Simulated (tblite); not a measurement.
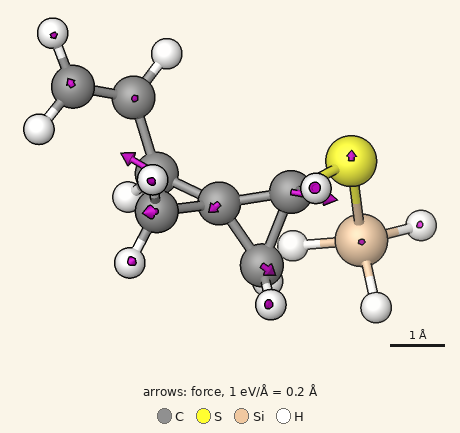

Starting geometry of C$_{7}$H$_{12}$SSi with the computed forces as purple arrows. The picture is a ball-and-stick view, seen from a free direction.

The calculation used GFN2-xTB geometry optimisation, gas phase in tblite. 

Question: Is this structure relaxed? If not, where do the atoms go?

Answer: It isn't relaxed: the largest force vector, on a C atom, is 4.69 eV/Å. The final displacements have little in common with the starting forces (cosine between the two patterns 0.08). An H atom moves most after the best rigid fit: 1.84 Å. By element the largest moves are H 1.84 Å, S 1.15 Å, C 1.02 Å, Si 0.54 Å. Near-neighbour distances that change, for instance: C–C 1.377 → 1.474 Å, C–C 1.398 → 1.489 Å, C–C 1.520 → 1.470 Å, C–H 1.132 → 1.083 Å. Among the angles between lasting bonds that change: C–C–C 118.6° → 138.4°, C–C–C 107.9° → 119.6°, C–S–Si 110.0° → 99.3°. Among other motions, torsion angles change about C–C by about 85°, C–S by about 70°. The energy falls by 1.636 eV in 171 geometry steps. Cost: 1.8 s on 1 thread of Arm Neoverse V1 (shared host).
